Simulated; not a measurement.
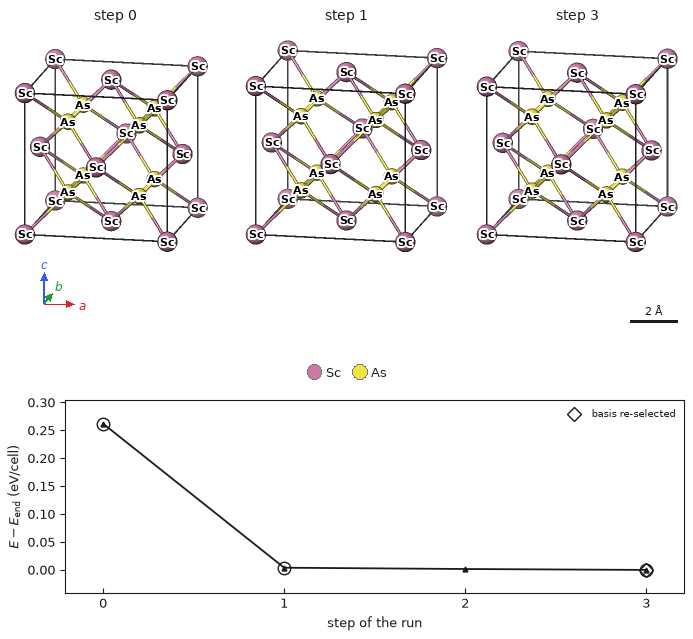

Frames of a relaxation of crystalline ScAs₂ (built on the fluorite_225 type) (coarse preliminary run), marked on the history of the run. A ball-and-stick model of the conventional cell (4 times the calculation's cell), seen slightly off an axis. Lengths and directions refer to the drawn axes.

Case: fluorite type (Fm-3m, No. 225).

Computed with DFT PBE, scalar-relativistic, plane waves, PAW.

The input:
```yaml
crystal:
  lattice:
    - [0.0, 3.1007184277, 3.1007184277]
    - [3.1007184277, 0.0, 3.1007184277]
    - [3.1007184277, 3.1007184277, 0.0]
  atoms:
    - { symbol: Sc, position: [0.0, 0.0, 0.0] }
    - { symbol: As, position: [0.25, 0.25, 0.25] }
    - { symbol: As, position: [0.75, 0.75, 0.75] }
basis:
  ecutwfc: 420
kpoints:
  mp_grid: { grid: [6, 6, 6] }
hamiltonian:
  xc: pbe
scf:
  occupations: { method: gaussian, width: 0.1 }
  lower_state_search: "off"
output:
  forces: true
  stress: true
  eigenvalues: true
relax:
  adjacent_minimum: "off"
  f_tol: 0.04
  max_steps: 70
  cell: { stress_tol: 0.4 }
```

Run as
```bash
dft run input.yaml --threads 1 --pin off --max-ram 2560MiB --backend cpu --events-out ev --progress --plain --runs-dir out
```

Describe the path.

Over 2 accepted moves (3 points after the start) the energy falls by 0.262 eV per cell of the calculation. All forces vanish by symmetry, so only the cell relaxes. Pressure: 11.22 GPa at the start and −0.12 GPa at the end. The SCF was repeated once at an unchanged geometry on a basis and grid sized afresh for the cell, which shifted the energy by 1.6 meV per cell of the calculation at most. No atom moves by more than 0.005 Å relative to the cell. The drawn cell changes as follows: a = b = c 6.201 → 6.481 Å (+4.5 %); the volume changes by +14.1 %. Near-neighbour distances that change, for instance: Sc1–As2 2.685 → 2.806 Å. The space group stays Fm-3m (No. 225). Cost: 7.6 s on 1 thread of Arm Neoverse V1 (shared host), peak memory 0.35 GiB. Energy changes below include the shifts from bases selected anew. From step 0 to 1: volume +15.3 %, energy −0.258 eV per cell of the calculation. From step 1 to 3: volume −1.1 %, energy −4.0 meV per cell of the calculation.

```json
{"step": "0", "E − E(0), meV/atom": "0.00", "pressure, GPa": "11.22", "volume, Å³/atom": "19.874", "note": ""}
{"step": "1", "E − E(0), meV/atom": "-86.05", "pressure, GPa": "-0.84", "volume, Å³/atom": "22.925", "note": ""}
{"step": "2", "E − E(0), meV/atom": "-86.83", "pressure, GPa": "-0.14", "volume, Å³/atom": "22.683", "note": ""}
{"step": "3", "E − E(0), meV/atom": "-87.37", "pressure, GPa": "-0.12", "volume, Å³/atom": "22.683", "note": "same geometry, new basis"}
```
